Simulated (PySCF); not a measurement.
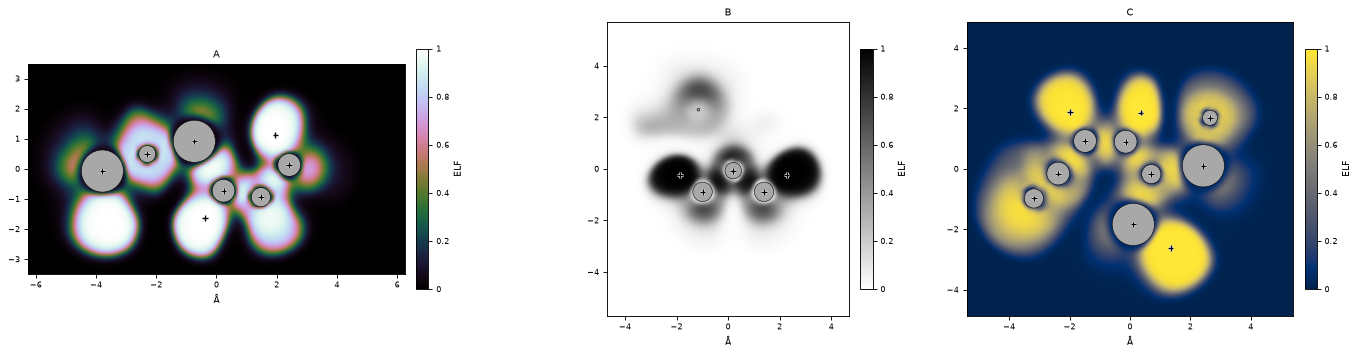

The ELF of 3 systems, each on a plane through atoms (crosses mark nuclei in the plane; grey discs cover the cores).

The calculation used CAM-B3LYP/def2-SVPD, SCF density, gas phase (PySCF 2.14.0).

System 1: C2H9NOSi2 (SMILES C/N=C\[SiH2]O[SiH3]), the plane of atoms N2, C3 and Si4. Geometry: GFN2-xTB.

```xyz
15

C    -2.9715   -0.2609   -0.4046
N    -2.1411    0.8767   -0.1880
C    -0.8860    0.7831   -0.1797
Si    0.2411   -0.7337   -0.4288
O     1.7542   -0.1652   -0.3546
Si    3.1777    0.4848    0.0554
H    -3.5982   -0.0591   -1.2745
H    -2.4182   -1.1962   -0.5579
H    -3.6320   -0.3631    0.4577
H    -0.3734    1.7284   -0.0024
H     0.1186   -1.3205   -1.7631
H     0.0827   -1.7182    0.6436
H     3.8081   -0.4306    1.0041
H     3.9183    0.5937   -1.1986
H     2.9153    1.7888    0.6639
```

System 2: C4H13GeN (SMILES [CH3][GeH2][CH2]N(C)C), the plane of atoms C5, N4 and C6. Geometry: GFN2-xTB.

```xyz
19

C     2.3581    0.6883    0.8263
Ge    1.7537   -0.5514   -0.5727
C    -0.1168   -0.1213   -1.0903
N    -0.9055    0.2089    0.0801
C    -1.1722   -0.9681    0.8758
C    -2.1372    0.8833   -0.2762
H     2.4392    1.6950    0.4256
H     3.3249    0.4025    1.2300
H     1.6338    0.7083    1.6355
H     2.6370   -0.4603   -1.7930
H     1.9074   -1.9842   -0.1200
H    -0.5784   -0.9255   -1.6865
H    -0.0748    0.7630   -1.7310
H    -1.7373   -0.6831    1.7628
H    -1.7429   -1.7311    0.3225
H    -0.2255   -1.4078    1.1919
H    -2.7974    0.2614   -0.9019
H    -1.9021    1.7973   -0.8201
H    -2.6737    1.1519    0.6336
```

System 3: C3H7FN2Si2 (SMILES N#C/C=C\N([SiH3])[SiH2]F), the plane of atoms C3, C4 and N5. Geometry: GFN2-xTB.

```xyz
15

N     1.1038    3.2726    0.4135
C     1.3878    2.1595    0.3369
C     1.8464    0.8429    0.2593
C     1.1311   -0.2824    0.0826
N    -0.2189   -0.4383   -0.0665
Si   -1.3297    0.9393   -0.0440
Si   -0.8765   -2.0413   -0.2800
F     0.3622   -3.0624   -0.2588
H     2.9204    0.7503    0.3581
H     1.6922   -1.2075    0.0529
H    -1.0032    1.7920   -1.1785
H    -2.6369    0.3077   -0.2306
H    -1.2436    1.5568    1.2724
H    -1.6873   -2.4084    0.8656
H    -1.4524   -2.1728   -1.6049
```

Match each panel to its system.

Answer. Panel A is system 1, C2H9NOSi2: the plane holds C, N, Si, O and H. C–N (1.26 Å): the ELF peaks at about 0.90 between the atoms: a multiple bond. Panel B is system 2, C4H13GeN: the plane holds N, C and H. C–N (1.45 Å): the ELF peaks at about 0.95 between the atoms, as expected for a shared electron pair. Panel C is system 3, C3H7FN2Si2: the plane holds N, C, Si, F and H. C–N (1.15 Å): the ELF peaks at about 0.85 between the atoms (a multiple bond).

Cost: 3 timed runs behind this (TDDFT CAM-B3LYP/def2-SVPD; inputs of 15 to 19 atoms) took 1.7 to 3.3 min of wall time each, on one thread of AMD EPYC. The hosts were shared with other jobs, which can slow a run.
